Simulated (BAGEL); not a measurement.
# AlH3Cl− (SMILES [H][Al-]([H])([H])[Cl]): CASPT2(14,11)/6-31G(d) (density fitting with cc-pvqz-jkfit, spherical functions)

What is the energy change on altering one bond length of AlH3Cl− at CASPT2(14,11)/6-31G* (density fitting with cc-pvqz-jkfit, spherical functions)? 

The results are computed with BAGEL 1.2.2.

5 further runs of the same task are left out: 4 that didn't finish, 1 set aside as unsound or not needed. Runs told in other sessions of the task aren't counted.

**1. The structure to begin with**

AlH3Cl−: 5 atoms, total charge -1, spin state singlet. As SMILES, `[H][Al-]([H])([H])[Cl]`. Geometry: a GFN2-xTB relaxation, a rough one for these elements and not checked as a minimum.

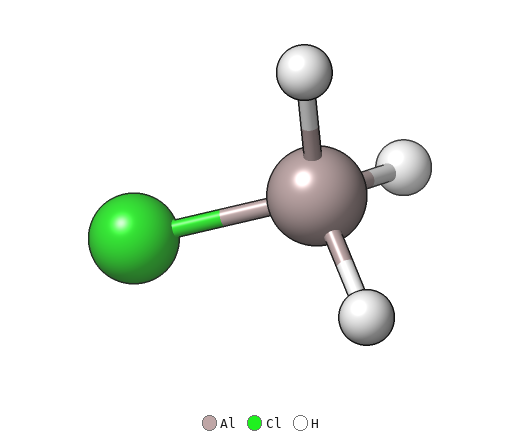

The structure, seen from a chosen angle (aluminium light grey, chlorine green, hydrogen white).

**2. The energy at CASPT2(14,11)/6-31G(d) (density fitting with cc-pvqz-jkfit, spherical functions)**

calc.json

```json
{ "bagel" : [

{
  "title" : "molecule",
  "basis" : "6-31gs.json",
  "df_basis" : "cc-pvqz-jkfit",
  "angstrom" : true,
  "geometry" : [
    { "atom" : "Al", "xyz" : [      -0.002450,       0.000420,      -0.134210 ] },
    { "atom" : "Cl", "xyz" : [       0.013850,      -0.018360,       1.961810 ] },
    { "atom" : "H", "xyz" : [       1.532100,       0.011680,      -0.616990 ] },
    { "atom" : "H", "xyz" : [      -0.775390,       1.334390,      -0.590440 ] },
    { "atom" : "H", "xyz" : [      -0.768110,      -1.328130,      -0.620160 ] }
  ]
},

{ "title" : "hf", "charge" : -1 },

{ "title" : "casscf", "nstate" : 1, "nact" : 11, "nclosed" : 10, "charge" : -1, "maxiter" : 200, "natocc" : true },

{ "title" : "print", "file" : "orbitals.molden", "orbitals" : true },

{ "title" : "smith", "method" : "caspt2", "ms" : true, "xms" : true, "sssr" : true, "shift" : 0.0, "ncore" : 10 }

]}
```

The basis set 6-31G* is read from a file made from the Basis Set Exchange's data (not shown).

Run with:

```bash
$ BAGEL_NUM_THREADS=1 BAGEL calc.json > calc.out
```

Log:

```text
* using 1 threads per process

  ===============================================================
  ===============================================================

  *** Geometry ***

  { "atom" : "Al", "xyz" : [     -0.004630,      0.000794,     -0.253620 ] },
  { "atom" : "Cl", "xyz" : [      0.026173,     -0.034695,      3.707284 ] },
  { "atom" : "H", "xyz" : [      2.895249,      0.022072,     -1.165942 ] },
  { "atom" : "H", "xyz" : [     -1.465275,      2.521632,     -1.115770 ] },
  { "atom" : "H", "xyz" : [     -1.451518,     -2.509802,     -1.171933 ] },

  Number of auxiliary basis functions:      449

  Since a DF basis is specified, we compute 2- and 3-index integrals:
    o Being stored without compression. Storage requirement is 0.006 GB

  Number of basis functions:       42
  Number of electrons      :       33

    * METHOD: MOLECULE                             0.16

  *** RHF ***

  === Nuclear Repulsion ===
    78.2294551535

      * DIIS with orbital gradients will be used.

  === RHF iteration (6-31gs.json) ===
      0       -703.17624477          0.00945320           0.02
      1       -703.21186578          0.00286247           0.02
      2       -703.21475724          0.00071149           0.02
      3       -703.21498330          0.00007889           0.02
      4       -703.21498557          0.00002303           0.02
      5       -703.21498573          0.00000642           0.02
      6       -703.21498575          0.00000081           0.02
      7       -703.21498575          0.00000010           0.02
      8       -703.21498575          0.00000003           0.02
      9       -703.21498575          0.00000001           0.02
    * SCF iteration converged.

    * Permanent dipole moment:
           (   -0.001226,     0.011412,    -0.936461) a.u.

    * METHOD: HF                                   0.28

  ---------------------------
      CASSCF calculation
  ---------------------------

    * nstate   :      1
    * nclosed  :     10
    * nact     :     11
    * nvirt    :     21
  === CASSCF iteration (6-31gs.json) ===

    * Using the second-order algorithm

      0  0      -703.21897259     5.93e-04      2.03

      1  0      -703.24126953     2.45e-03      2.14

      2  0      -703.25382194     5.53e-04      2.15

      3  0      -703.25980176     6.00e-04      2.15

      4  0      -703.26061838     1.96e-04      2.18

      5  0      -703.26069076     9.77e-05      2.19

      6  0      -703.26076474     9.39e-05      2.18

      7  0      -703.26106381     2.01e-04      2.17

      8  0      -703.26265279     4.90e-04      2.16

      9  0      -703.26383604     3.08e-04      2.03

     10  0      -703.26397379     8.96e-05      1.98

     11  0      -703.26398699     2.87e-05      2.02

     12  0      -703.26398855     9.64e-06      2.03

     13  0      -703.26398877     3.69e-06      2.04

     14  0      -703.26398880     1.63e-06      2.04

     15  0      -703.26398881     7.90e-07      2.04

     16  0      -703.26398881     3.99e-07      2.03

     17  0      -703.26398881     2.06e-07      2.04

     18  0      -703.26398881     1.07e-07      2.02

     19  0      -703.26398881     5.59e-08      2.03

     20  0      -703.26398881     2.92e-08      2.01

     21  0      -703.26398881     1.53e-08      2.03

     22  0      -703.26398881     8.06e-09      2.01

    * Second-order optimization converged. *

     guess   0:   closed 1111111....          open ...........

  === FCI iteration ===

      0  0      -703.21431980     8.38e-04      0.14
      1  0      -703.26224385     2.04e-04      0.13
      2  0      -703.26392933     4.08e-05      0.13
      3  0      -703.26398636     8.26e-06      0.14
      4  0      -703.26398870     1.70e-06      0.14
      5  0      -703.26398881     4.11e-07      0.14
      6  0      -703.26398881     8.52e-08      0.14
      7  0      -703.26398881     1.85e-08      0.14
      8  0      -703.26398881     4.47e-09      0.14
      9  0      -703.26398881     9.72e-10      0.13
     10  0      -703.26398881     2.18e-10      0.14
     11  0 *    -703.26398881     4.65e-11      0.13

     * ci vector, state   0, <S^2> = 0.0000
       2222222....    -0.9834786589
       222.222...2     0.0524767675

    * METHOD: CASSCF                              49.65

    * METHOD: PRINT                                0.01

  === SMITH program ===

    * freezing 10 orbitals

    * Approximate memory requirement for SMITH calulation per MPI process:
      o Storage requirement for T-amplitude, lambda, and residual is 0.00 GB
      o Storage requirement for MO integrals is 0.00 GB
    * Calculating and saving rdm4f

    * Third and Fock-weighted fourth order RDM ( 1, 1) evaluation
      will be done with 2 passes

    * Zeroth order energy : state  0       -4.8498508151

    * CASPT2 iteration is performed using redundant basis

      ---- iteration ----

        0    -0.15049264     0.00917192      0.56
        1    -0.15193342     0.00136218      0.57
        2    -0.15198725     0.00024435      0.57
        3    -0.15198839     0.00004503      0.56
        4    -0.15198846     0.00000809      0.56
        5    -0.15198846     0.00000144      0.56
        6    -0.15198846     0.00000022      0.56

      -------------------

    * CASPT2 energy : state  0     -703.4159772738
        reference weight              0.9444956266

    * METHOD: SMITH                               44.02

  ===============================================================
```

It took 94 s on 1 thread of Arm Neoverse V1, shared host; peak memory 9.2 GiB.

**3. The distorted shape, same level**

calc.json

```json
{ "bagel": [

{
  "title": "molecule",
  "basis": "6-31gs.json",
  "df_basis": "cc-pvqz-jkfit",
  "angstrom": true,
  "geometry": [
    { "atom": "Al", "xyz": [       0.227242,       0.398974,       0.011571 ] },
    { "atom": "Cl", "xyz": [       0.243542,       0.380194,       2.107591 ] },
    { "atom": "H", "xyz": [       1.761792,       0.410234,      -0.471209 ] },
    { "atom": "H", "xyz": [      -0.545698,       1.732944,      -0.444659 ] },
    { "atom": "H", "xyz": [      -0.768110,      -1.328130,      -0.620160 ] }
  ]
},

{ "title": "hf", "charge": -1 },

{ "title": "casscf", "nstate": 1, "nact": 11, "nclosed": 10, "charge": -1, "maxiter": 200, "natocc": true },

{ "title": "print", "file": "orbitals.molden", "orbitals": true },

{ "title": "smith", "method": "caspt2", "ms": true, "xms": true, "sssr": true, "shift": 0.0, "ncore": 10 }

]}
```

The basis set 6-31G* is read from a file made from the Basis Set Exchange's data (not shown).

Run with:

```bash
$ BAGEL_NUM_THREADS=1 BAGEL calc.json > calc.out
```

Log:

```text
* using 1 threads per process

  ===============================================================
  ===============================================================

  *** Geometry ***

  { "atom" : "Al", "xyz" : [      0.429425,      0.753952,      0.021866 ] },
  { "atom" : "Cl", "xyz" : [      0.460228,      0.718463,      3.982770 ] },
  { "atom" : "H", "xyz" : [      3.329304,      0.775230,     -0.890456 ] },
  { "atom" : "H", "xyz" : [     -1.031220,      3.274790,     -0.840284 ] },
  { "atom" : "H", "xyz" : [     -1.451518,     -2.509802,     -1.171933 ] },

  Number of auxiliary basis functions:      449

  Since a DF basis is specified, we compute 2- and 3-index integrals:
    o Being stored without compression. Storage requirement is 0.006 GB

  Number of basis functions:       42
  Number of electrons      :       33

    * METHOD: MOLECULE                             0.16

  *** RHF ***

  === Nuclear Repulsion ===
    76.8560352911

      * DIIS with orbital gradients will be used.

  === RHF iteration (6-31gs.json) ===
      0       -703.15217016          0.00947575           0.02
      1       -703.18738901          0.00292783           0.02
      2       -703.19050099          0.00078213           0.02
      3       -703.19078135          0.00008170           0.02
      4       -703.19078384          0.00002479           0.02
      5       -703.19078405          0.00000645           0.02
      6       -703.19078407          0.00000100           0.02
      7       -703.19078407          0.00000013           0.02
      8       -703.19078407          0.00000003           0.02
      9       -703.19078407          0.00000001           0.02
    * SCF iteration converged.

    * Permanent dipole moment:
           (   -0.320379,    -0.541060,    -1.176868) a.u.

    * METHOD: HF                                   0.26

  ---------------------------
      CASSCF calculation
  ---------------------------

    * nstate   :      1
    * nclosed  :     10
    * nact     :     11
    * nvirt    :     21
  === CASSCF iteration (6-31gs.json) ===

    * Using the second-order algorithm

      0  0      -703.19923143     1.35e-03      1.97

      1  0      -703.22155182     2.11e-03      2.08

      2  0      -703.23577322     8.20e-04      2.20

      3  0      -703.24212794     5.66e-04      2.08

      4  0      -703.24289219     1.64e-04      2.08

      5  0      -703.24306174     1.32e-04      2.08

      6  0      -703.24357602     2.69e-04      2.06

      7  0      -703.24516631     4.54e-04      2.11

      8  0      -703.24593402     2.28e-04      2.07

      9  0      -703.24602946     7.83e-05      1.94

     10  0      -703.24603976     2.71e-05      1.93

     11  0      -703.24604105     9.40e-06      1.96

     12  0      -703.24604126     3.50e-06      1.93

     13  0      -703.24604130     1.52e-06      1.93

     14  0      -703.24604132     7.87e-07      1.92

     15  0      -703.24604132     4.55e-07      1.92

     16  0      -703.24604132     2.78e-07      1.95

     17  0      -703.24604132     1.74e-07      1.93

     18  0      -703.24604132     1.10e-07      1.93

     19  0      -703.24604132     7.00e-08      1.92

     20  0      -703.24604132     4.48e-08      1.89

     21  0      -703.24604132     2.87e-08      1.91

     22  0      -703.24604132     1.85e-08      1.87

     23  0      -703.24604132     1.19e-08      1.87

     24  0      -703.24604132     7.68e-09      1.86

    * Second-order optimization converged. *

     guess   0:   closed 1111111....          open ...........

  === FCI iteration ===

      0  0      -703.18976699     8.30e-04      0.13
      1  0      -703.24356909     2.25e-04      0.12
      2  0      -703.24593261     4.97e-05      0.13
      3  0      -703.24603577     1.13e-05      0.13
      4  0      -703.24604104     2.47e-06      0.13
      5  0      -703.24604131     6.30e-07      0.13
      6  0      -703.24604132     1.41e-07      0.13
      7  0      -703.24604132     3.36e-08      0.12
      8  0      -703.24604132     8.53e-09      0.13
      9  0      -703.24604132     1.92e-09      0.13
     10  0      -703.24604132     4.41e-10      0.13
     11  0 *    -703.24604132     9.07e-11      0.12

     * ci vector, state   0, <S^2> = -0.0000
       2222222....    -0.9771267227
       222222.2...     0.1320815333
       222.222...2     0.0549852492

    * METHOD: CASSCF                              51.19

    * METHOD: PRINT                                0.01

  === SMITH program ===

    * freezing 10 orbitals

    * Approximate memory requirement for SMITH calulation per MPI process:
      o Storage requirement for T-amplitude, lambda, and residual is 0.00 GB
      o Storage requirement for MO integrals is 0.00 GB
    * Calculating and saving rdm4f

    * Third and Fock-weighted fourth order RDM ( 1, 1) evaluation
      will be done with 2 passes

    * Zeroth order energy : state  0       -4.8612419163

    * CASPT2 iteration is performed using redundant basis

      ---- iteration ----

        0    -0.14800644     0.00875021      0.55
        1    -0.14931218     0.00122167      0.55
        2    -0.14935636     0.00020945      0.55
        3    -0.14935726     0.00003846      0.55
        4    -0.14935731     0.00000652      0.55
        5    -0.14935731     0.00000116      0.54
        6    -0.14935731     0.00000018      0.55

      -------------------

    * CASPT2 energy : state  0     -703.3953986389
        reference weight              0.9453649977

    * METHOD: SMITH                               42.82

  ===============================================================
```

It took 95 s on 1 thread of Arm Neoverse V1, shared host; peak memory 9.2 GiB.

**4. What came out**

Level: CASPT2(14,11)/6-31G* (density fitting with cc-pvqz-jkfit, spherical functions), 10 core orbitals frozen.

| quantity | value |
| --- | --- |
| first shape: total energy | -703.41598 Eh |
| distorted shape: total energy | -703.39540 Eh |
| energy change with the Al1–H5 bond stretched from 1.609 to 2.091 Å | 0.560 eV |

**Reading.** With the Al1–H5 bond stretched from 1.609 to 2.091 Å the energy rises by 0.56 eV (12.9 kcal/mol). The first shape isn't relaxed at this level, so the change isn't measured from a minimum.
